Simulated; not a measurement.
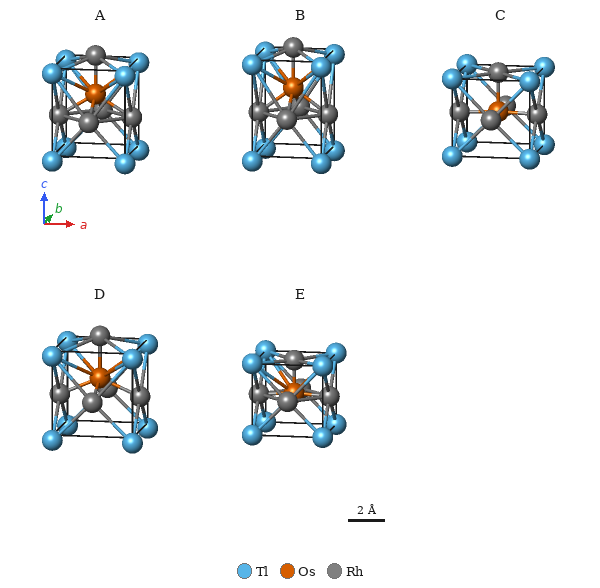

5 geometries from one relaxation of a crystal of TlOsRh3 (built on the tetragonal perovskite type) (coarse preliminary run), in shuffled order. The picture is a ball-and-stick view of the cell of the calculation, seen slightly off an axis.

Case: tetragonal perovskite type (P4mm, No. 99).

All numbers below come from DFT PBE, scalar-relativistic, plane waves, PAW. Set-up: plane-wave cutoff 420 eV; k-point mesh 4 × 4 × 4; occupations gaussian; smearing width 0.1 eV; no spin polarisation; cell and atoms relaxed; force threshold 0.04 eV/Å; at most 70 steps.

### Order the frames from highest to lowest energy.

E, C, D, A, B. They are steps 0, 2, 5, 14, 23, at +2922 meV per atom, +751 meV per atom, +307 meV per atom, +99.1 meV per atom relative to the last. After 19 accepted moves (23 points after the start) the energy has fallen by 2922 meV per atom. Largest force component: 15 eV/Å at the start, 0.0049 eV/Å at the end. Pressure: 148.78 GPa at the start and 0.06 GPa at the end. The line search rejected the trial steps at points 9, 11 of the run. The SCF was repeated twice at an unchanged geometry on a basis and grid sized afresh for the cell, which shifted the energy by 46.5 meV per atom at most. The atom that moves furthest relative to the cell is the Os atom (0.79 Å along +c). By element the largest moves are Os 0.79 Å, Rh 0.55 Å, Tl 0.30 Å. The drawn cell changes as follows: a = b 4.095 → 4.008 Å (−2.1 %), c 4.146 → 5.600 Å (+35.1 %); the volume changes by +29.4 %. Some distances before and after: Os–Rh 2.239 → 3.265 Å, Rh–Tl 2.958 → 3.698 Å, Os–Rh 2.051 → 2.492 Å, Os–Rh 1.907 → 2.335 Å. Bonds break, among them: Os–Rh (2.24 → 3.27 Å). The space group stays P4mm (No. 99). The run took 2.8 min on 1 thread of Arm Neoverse V2 (shared host), peak memory 0.38 GiB.

Limits of the set-up: the k-point mesh is coarse for a cell with partly filled bands.
